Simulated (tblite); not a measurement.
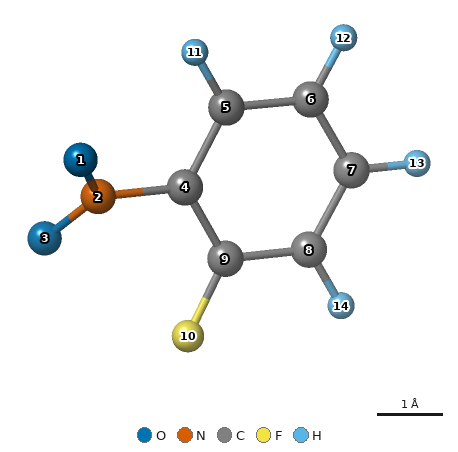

Starting structure of C6H4FNO2. Style: ball-and-stick. Shown at a tilt.

Theory: tblite 0.8.0, GFN2-xTB geometry optimisation, gas phase.

```xyz
14

O     2.8138    1.0023   -0.7994
N     2.3026    0.0618   -0.1833
O     2.9585   -0.8420    0.3934
C     0.8630    0.0366   -0.0729
C     0.1674    1.2216    0.1728
C    -1.2279    1.1871    0.2723
C    -1.9040   -0.0233    0.1483
C    -1.1929   -1.2044   -0.0809
C     0.1939   -1.1825   -0.1939
F     0.8303   -2.3256   -0.4488
H     0.6921    2.1689    0.2589
H    -1.7823    2.1030    0.4569
H    -2.9946   -0.0492    0.2469
H    -1.7206   -2.1549   -0.1926
```

### Where does the relaxation end?

The largest move after the best rigid fit is that of O1, 0.38 Å. By element the largest moves are O 0.38 Å, H 0.10 Å, F 0.07 Å, C 0.06 Å, N 0.03 Å. Near-neighbour distances that change, for instance: N2–O3 1.257 → 1.207 Å, O1–N2 1.235 → 1.212 Å, C5–C6 1.399 → 1.380 Å, C7–H13 1.095 → 1.079 Å. Among the angles between lasting bonds that change: N2–C4–C9 119.1° → 122.3°, C4–C5–H11 120.9° → 118.1°. Among other motions, torsion angles change about N2–C4 by about 20°. The energy falls by 3.76 kcal/mol in 48 geometry steps.

Step by step:

```
step  E − E(0), kcal/mol
   0                0.00
   1               -2.51
   2               -2.93
   3               -3.12
   4               -3.26
   5               -3.29
   6               -3.30
   7               -3.33
   8               -3.35
   9               -3.37
  10               -3.39
  12               -3.41
  14               -3.45
  16               -3.48
  18               -3.51
  20               -3.54
  22               -3.56
  24               -3.60
  26               -3.63
  28               -3.67
  30               -3.71
  32               -3.73
  34               -3.75
  36               -3.76
  38               -3.76
  40               -3.76
  42               -3.76
  44               -3.76
  46               -3.76
  48               -3.76
```

The structure at the end:

```xyz
14

O     2.7866    1.1610   -0.4532
N     2.3119    0.0845   -0.1623
O     2.9450   -0.9167    0.0701
C     0.8684    0.0174   -0.0719
C     0.1607    1.2006    0.1188
C    -1.2144    1.1803    0.2360
C    -1.8975   -0.0247    0.1548
C    -1.2096   -1.2070   -0.0506
C     0.1716   -1.1871   -0.1600
F     0.8063   -2.3373   -0.3864
H     0.7178    2.1237    0.1735
H    -1.7530    2.1012    0.3912
H    -2.9723   -0.0442    0.2473
H    -1.7220   -2.1524   -0.1294
```

After the run, drawn alike:

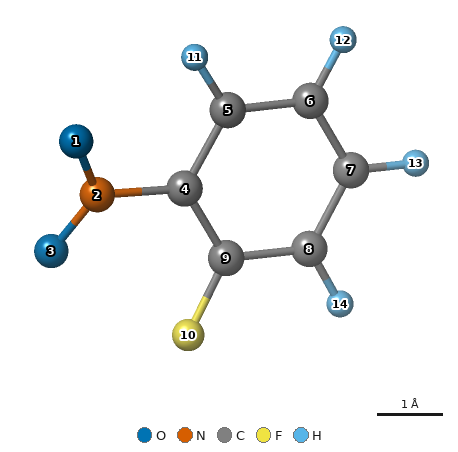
